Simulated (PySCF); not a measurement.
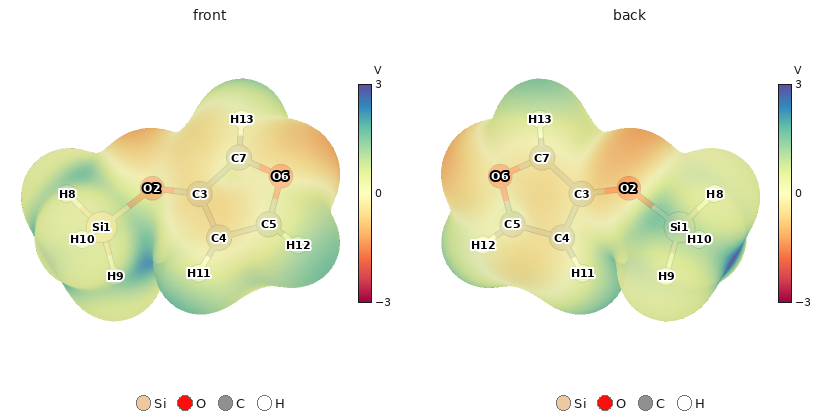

C4H6O2Si (SMILES [SiH3]Oc1ccoc1). The molecular electrostatic potential painted on the density surface at 0.004 e/bohr³, seen from the front and from behind; red is negative and blue positive.

Geometry: GFN2-xTB, NEB image 0 of 0 to 8.

Computed with PySCF, PBE0/pcSseg-1, SCF density, gas phase, non-relativistic.

Input

```
{"job": {"kind": "nmr", "xc": "PBE0", "basis": "pcSseg-1", "pop": false}, "charge": 0, "multiplicity": 1}
Si     2.358700     0.305000     0.353000
O      1.100200    -0.707200     0.145900
C     -0.215700    -0.481300     0.026700
C     -0.898100     0.766200     0.045600
C     -2.214600     0.465800    -0.111600
O     -2.393700    -0.857000    -0.224700
C     -1.179700    -1.436000    -0.141100
H      3.424400    -0.681600     0.392500
H      2.463300     1.243600    -0.767100
H      2.215200     1.070800     1.593600
H     -0.449400     1.730700     0.160600
H     -3.089000     1.084100    -0.157500
H     -1.126000    -2.502600    -0.212200
```

Run with:

```sh
OMP_NUM_THREADS=1 python probes_run.py task.json out
```

Where is the surface potential most negative and most positive?

The most negative region (about −1.1 V, or −25 kcal/mol for a unit charge) lies over O2, the most positive (about +2.8 V, or +65 kcal/mol for a unit charge) over Si1. O2 is a likely acceptor of a hydrogen bond.

What dipole moment does the calculation give?

Its dipole moment is 1.43 D.

The PBE0/pcSseg-1 NMR shielding run behind this (13 atoms in its input) took 37 s of wall time on one thread of Arm Neoverse N1, with a peak memory of 0.72 GiB. The host was shared, so the time is rough.
